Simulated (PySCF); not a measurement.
# Excited-state calculation of C₄H₅NS

C₄H₅NS (5-methyl-isothiazole), SMILES Cc1ccns1, computed with TDDFT PBE0/def2-SVPD, vertical, gas phase, core orbitals frozen in the response (PySCF 2.14.0).

The geometry comes from this level: GFN2-xTB, MD frame at 625 fs, 200 K. It belongs to a series of runs on one base structure; here: MD frame at 625 fs, 200 K.

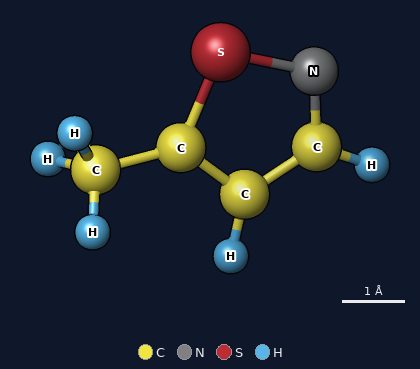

**Figure 1.** The structure (ball-and-stick view, seen at a tilt). Bond lengths as drawn: C–C 1.40 to 1.47 Å, C–H 1.05 to 1.10 Å, C–N 1.31 Å, C–S 1.71 Å and N–S 1.69 Å.

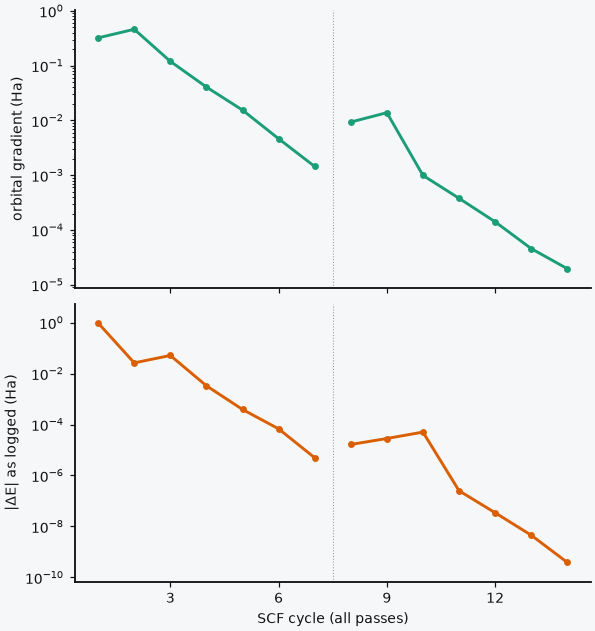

**Figure 2.** Convergence of the self-consistent field: orbital gradient and size of the energy change against the SCF cycle. The dotted line marks the change from a coarse to the final integration grid. The first 7 cycles use a coarse grid, the final grid takes over at cycle 8, and the field converges after 14 cycles in all.

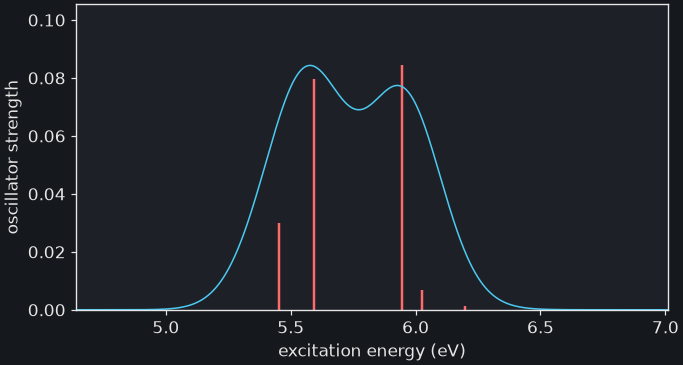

**Figure 3.** Computed excitations as sticks (degenerate states added up, dark ones marked on the axis), with a Gaussian envelope of 0.35 eV full width at half maximum, scaled to the tallest. Of the 5 states the lowest lies at 5.45 eV (f = 0.030); the strongest line is at 5.95 eV, or 209 nm (f = 0.084).

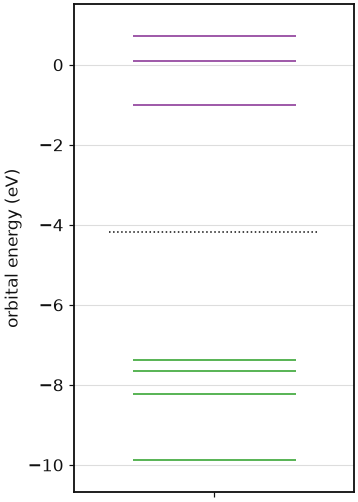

**Figure 4.** Orbital energies near the frontier; the dotted line parts filled from empty levels, and levels within 0.02 eV of each other stand side by side. Highest filled −7.37 eV, lowest empty −1.00 eV, 6.37 eV apart.

The input that produced these results follows, with the program's output.

**Input**
```
{"job": {"kind": "uv", "xc": "PBE0", "basis": "def2-SVPD", "nstates": 5, "ntriplets": 0}, "charge": 0, "multiplicity": 1}
C     -1.446400    -0.643700     0.428700
C      0.019200    -0.697200     0.340400
C      0.868700    -0.994300    -0.732600
C      2.227000    -0.883200    -0.376200
N      2.462800    -0.628700     0.884000
S      1.005100    -0.451700     1.711900
H     -1.773700    -0.890600     1.432500
H     -1.915200     0.335300     0.229400
H     -1.900000    -1.438800    -0.154300
H      0.413700    -1.206400    -1.660500
H      3.091000    -0.931500    -1.038500
```

The first line tells a small driver script what to run in PySCF; the rest is the geometry in Å.

Run as:
```bash
OMP_NUM_THREADS=1 python <driver script> task.json out
```

**Log**
```
coarse grid: 10136 points
cycle   1  E = -607.6174978621  dE =  9.607e-01  |g| = 3.221e-01  |ddm| = 5.967e+00
cycle   2  E = -607.5912640454  dE =  2.623e-02  |g| = 4.619e-01  |ddm| = 1.408e+00
cycle   3  E = -607.6424528643  dE = -5.119e-02  |g| = 1.201e-01  |ddm| = 9.044e-01
cycle   4  E = -607.6457587561  dE = -3.306e-03  |g| = 4.077e-02  |ddm| = 2.360e-01
cycle   5  E = -607.6461489555  dE = -3.902e-04  |g| = 1.548e-02  |ddm| = 9.652e-02
cycle   6  E = -607.6462165542  dE = -6.760e-05  |g| = 4.651e-03  |ddm| = 3.455e-02
cycle   7  E = -607.6462215276  dE = -4.973e-06  |g| = 1.449e-03  |ddm| = 7.707e-03
final grid: 94432 points
cycle   8  E = -607.7088707195  dE = -1.648e-05  |g| = 9.357e-03  |ddm| = 9.233e-02
cycle   9  E = -607.7088424841  dE =  2.824e-05  |g| = 1.388e-02  |ddm| = 3.635e-02
cycle  10  E = -607.7088929324  dE = -5.045e-05  |g| = 9.960e-04  |ddm| = 2.314e-02
cycle  11  E = -607.7088931843  dE = -2.519e-07  |g| = 3.802e-04  |ddm| = 2.385e-03
cycle  12  E = -607.7088932188  dE = -3.450e-08  |g| = 1.417e-04  |ddm| = 8.168e-04
cycle  13  E = -607.7088932234  dE = -4.541e-09  |g| = 4.590e-05  |ddm| = 2.897e-04
cycle  14  E = -607.7088932238  dE = -3.886e-10  |g| = 1.975e-05  |ddm| = 8.092e-05
converged SCF energy = -607.7088932238

Static polarisability (au): isotropic 69.608, principal 47.323 75.878 85.622

Singlet excitations
state   eV       nm        f      main configurations
  1   5.4541    227.3   0.02987   H-2->L 0.57, H->L 0.24, H-1->L 0.14
  2   5.5917    221.7   0.07967   H->L 0.62, H-2->L 0.31
  3   5.9454    208.5   0.08431   H-1->L 0.71, H-2->L 0.09
  4   6.0260    205.7   0.00695   H->L+1 0.81
  5   6.1982    200.0   0.00128   H-1->L+1 0.84, H->L+1 0.09
```

**Key numbers**

- outcome: converged
- total energy: −607.708893 hartree
- HOMO: −7.37 eV
- LUMO: −1.00 eV
- dipole moment: 3.05 D
- mean polarisability: 69.61 a.u.
- lowest excitation: 5.45 eV
- hardware: 1 CPU thread, shared host
- wall time: 31 s
- peak memory: 0.73 GiB

Hardware: one thread of Intel Xeon at 2.5 GHz. The machine was shared with other jobs.
